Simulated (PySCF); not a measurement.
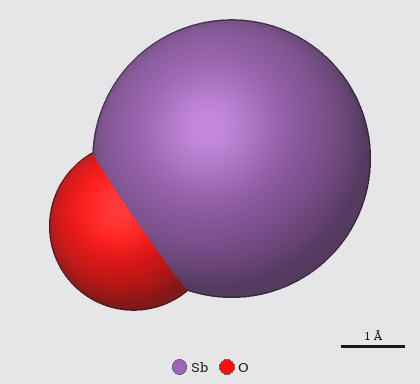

A diatomic species, drawn at its PBE0/aug-cc-pVDZ(-PP) (UKS) bond length. The species has charge −1 and is a spin triplet. Singly occupied orbitals: π↑↑. Program: PySCF 2.14.0; Sb aug-cc-pVDZ-PP with ECP28, O aug-cc-pVDZ; scalar-relativistic core potentials.

Give the equilibrium distance, the harmonic wavenumber and the dissociation energy to ground-configuration atoms with PBE0/aug-cc-pVDZ(-PP) (UKS).

The species is SbO⁻.

```
                      level  r_e (Å)  ω_e (cm⁻¹)  D_e (eV)
PBE0/aug-cc-pVDZ(-PP) (UKS)    1.899         734      4.06
```
